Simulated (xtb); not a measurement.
# C11H11W: geometry relaxation (part 4 of 4)

The same run, continued: C11H11W (WCp(C6H6)), multiplicity 2; GFN2-xTB (xtb 6.7.1).  The settings are looser than a standard set-up, so the numbers are not reference values.

Geometry of the input (Å):
```
W  0.0044  0.0502  0.1812
C  1.1726  0.0754  2.0890
C  0.4188  -1.1576  2.1545
C  -0.8849  -0.8788  2.0990
C  -1.0181  0.6236  2.0616
C  0.3150  1.1119  2.0921
H  2.2597  0.0627  2.3084
H  0.9130  -2.1027  2.2510
H  -1.6878  -1.5206  2.2759
H  -1.9237  1.1653  2.2262
H  0.5441  2.2198  2.1628
C  0.3420  1.3173  -1.7346
C  1.4269  0.2891  -1.8144
C  0.9922  -1.1077  -1.8091
C  -0.4129  -1.3596  -1.6933
C  -1.4154  -0.2520  -1.8812
C  -0.9308  1.1313  -1.8214
H  0.8830  2.3393  -1.8291
H  2.4721  0.4747  -1.7662
H  1.5654  -1.8658  -1.9229
H  -0.8850  -2.3872  -1.8199
H  -2.4309  -0.4460  -1.8904
H  -1.6635  1.8780  -1.8367
```

Trajectory as extended XYZ, continued:
```
23
Properties=species:S:1:pos:R:3 step=3 energy=-860.34986
W    -0.0069   -0.0542    0.0977
C     1.2082    0.0649    2.1034
C     0.4585   -1.1453    2.1371
C    -0.9148   -0.8130    2.1347
C    -1.0245    0.5995    2.0878
C     0.2897    1.1467    2.0842
H     2.2807    0.1261    2.2336
H     0.8908   -2.1316    2.2432
H    -1.7385   -1.5065    2.2513
H    -1.9412    1.1606    2.2139
H     0.5355    2.1926    2.1775
C     0.4677    1.3364   -1.7097
C     1.3884    0.2529   -1.7654
C     0.9281   -1.0669   -1.8243
C    -0.4628   -1.3308   -1.7549
C    -1.3831   -0.2485   -1.7818
C    -0.9187    1.0742   -1.7926
H     0.8340    2.3521   -1.7733
H     2.4516    0.4707   -1.8248
H     1.6234   -1.8996   -1.9028
H    -0.8236   -2.3500   -1.8130
H    -2.4452   -0.4535   -1.8689
H    -1.6409    1.8839   -1.8702
23
Properties=species:S:1:pos:R:3 step=4 energy=-860.36778
W     0.0040   -0.0217    0.0988
C     1.2060    0.0653    2.1043
C     0.4584   -1.1455    2.1242
C    -0.9167   -0.8124    2.1236
C    -1.0270    0.6021    2.0944
C     0.2872    1.1471    2.0948
H     2.2805    0.1347    2.2208
H     0.8837   -2.1342    2.2327
H    -1.7392   -1.5070    2.2361
H    -1.9440    1.1642    2.2130
H     0.5359    2.1940    2.1969
C     0.4689    1.3330   -1.7158
C     1.3928    0.2501   -1.7708
C     0.9283   -1.0722   -1.8223
C    -0.4623   -1.3364   -1.7476
C    -1.3874   -0.2546   -1.7780
C    -0.9194    1.0697   -1.7988
H     0.8302    2.3552   -1.7589
H     2.4553    0.4627   -1.8299
H     1.6257   -1.9027   -1.9023
H    -0.8208   -2.3566   -1.8132
H    -2.4493   -0.4577   -1.8508
H    -1.6345    1.8837   -1.8685
23
Properties=species:S:1:pos:R:3 step=5 energy=-860.37054
W    -0.0013   -0.0149    0.0973
C     1.2050    0.0652    2.0980
C     0.4592   -1.1450    2.1155
C    -0.9172   -0.8122    2.1190
C    -1.0279    0.6030    2.0991
C     0.2859    1.1470    2.0926
H     2.2783    0.1416    2.2098
H     0.8780   -2.1359    2.2257
H    -1.7375   -1.5078    2.2300
H    -1.9442    1.1660    2.2139
H     0.5365    2.1932    2.2026
C     0.4689    1.3315   -1.7114
C     1.3952    0.2503   -1.7662
C     0.9280   -1.0727   -1.8169
C    -0.4610   -1.3380   -1.7392
C    -1.3867   -0.2573   -1.7756
C    -0.9198    1.0678   -1.7973
H     0.8294    2.3522   -1.7576
H     2.4576    0.4582   -1.8308
H     1.6266   -1.8993   -1.9027
H    -0.8196   -2.3576   -1.8114
H    -2.4487   -0.4605   -1.8448
H    -1.6284    1.8859   -1.8668
23
Properties=species:S:1:pos:R:3 step=6 energy=-860.37092
W     0.0088   -0.0176    0.0975
C     1.2050    0.0650    2.0989
C     0.4601   -1.1445    2.1131
C    -0.9171   -0.8118    2.1157
C    -1.0282    0.6034    2.0981
C     0.2854    1.1468    2.0916
H     2.2771    0.1473    2.2079
H     0.8726   -2.1375    2.2233
H    -1.7364   -1.5082    2.2237
H    -1.9445    1.1667    2.2084
H     0.5370    2.1921    2.2050
C     0.4676    1.3308   -1.7083
C     1.3949    0.2508   -1.7669
C     0.9271   -1.0725   -1.8159
C    -0.4610   -1.3385   -1.7360
C    -1.3878   -0.2581   -1.7737
C    -0.9214    1.0669   -1.7947
H     0.8273    2.3511   -1.7567
H     2.4569    0.4554   -1.8319
H     1.6279   -1.8955   -1.9022
H    -0.8201   -2.3584   -1.8071
H    -2.4501   -0.4618   -1.8426
H    -1.6246    1.8888   -1.8647
```

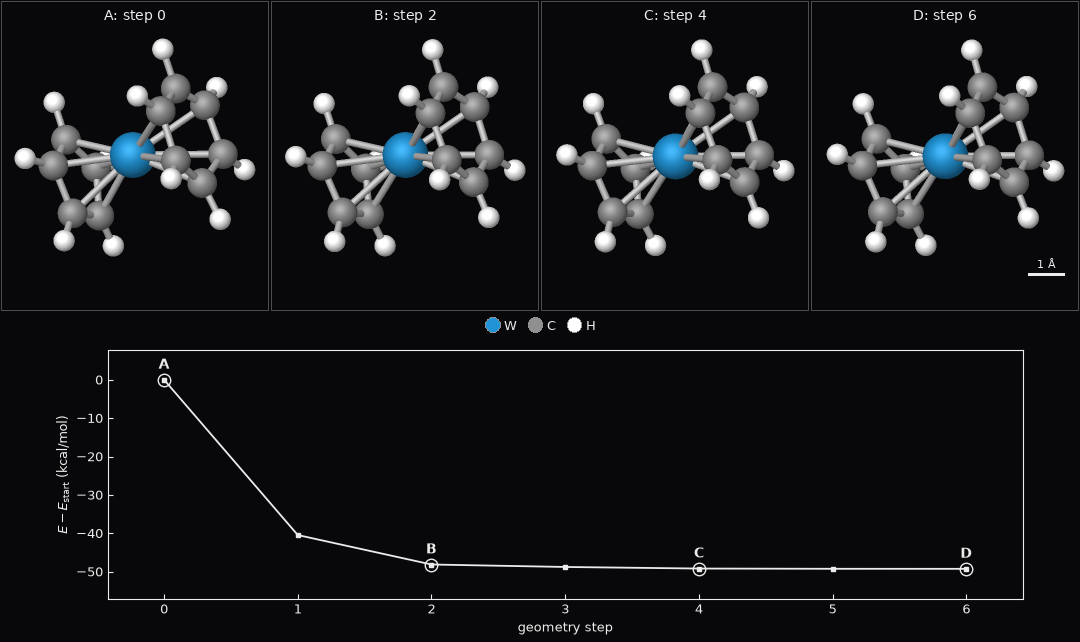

**Figure 1.** Frames of the relaxation (ball-and-stick view, seen at a tilt) above the curves, on which the letters mark them (steps are counted from 0).

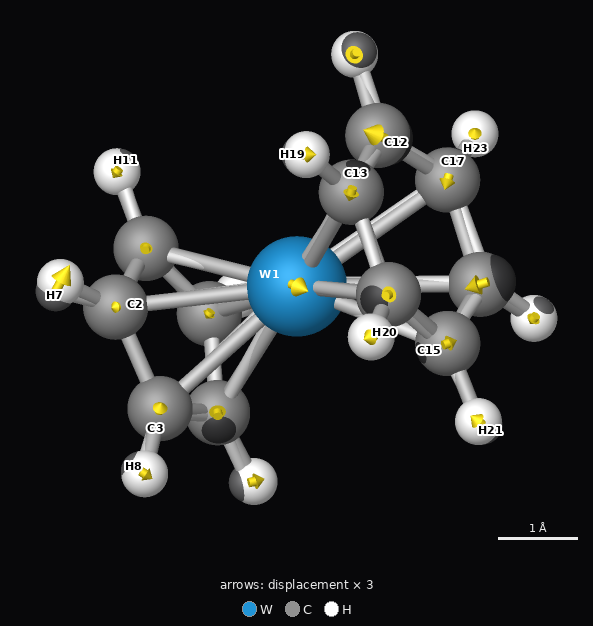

**Figure 2.** Start (faint) and end (solid) with the displacements as yellow arrows, magnified 3 times (ball-and-stick view, seen at a tilt). The two geometries are laid on each other by the best rigid fit. Over 6 geometry steps the energy falls by 49.3 kcal/mol. The largest moves after the best rigid fit, 0.13 Å, are those of H7 and C12. Largest moves by element: H 0.13 Å, C 0.13 Å, W 0.11 Å. Distances before and after: W1–C16 2.522 → 2.347 Å, W1–C14 2.506 → 2.370 Å, C12–C17 1.289 → 1.417 Å, C14–H20 0.957 → 1.084 Å. Among the angles that change: C13–C12–H18 105.2° → 119.7°, C13–C12–C17 127.8° → 119.6°, C16–C15–H21 112.0° → 119.8°. (Atoms are counted from 1 in the order of the input.)

Key numbers:

```csv
quantity,value
outcome,converged
electrons treated,61
total energy,−31.618048 hartree
dispersion energy,−0.022040 hartree
basis functions,65
dipole moment,1.21 D
hardware,"1 thread of Intel Xeon @ 2.50GHz (Skylake/Cascade Lake), 189 GiB of memory available, shared host"
peak memory,0.071 GiB
```

Notes:

Settings noted for this run: method = gfn2-xtb; task = optimise; opt_level = loose; x = {}; partner = base. These settings are looser than, or depart from, a standard set-up, so the numbers are not reference values for this system. Also noted for this run: no spin polarisation: high-spin states lie too high.

Time and hardware: the xtb run behind this (23 atoms in its input) took 0.45 s (wall time) on one thread of Intel Xeon at 2.5 GHz (Skylake/Cascade Lake). The command was `xtb input.xyz --uhf 1 --opt loose > out.txt 2> xtb.err`. The machine was shared, so the time is rough.
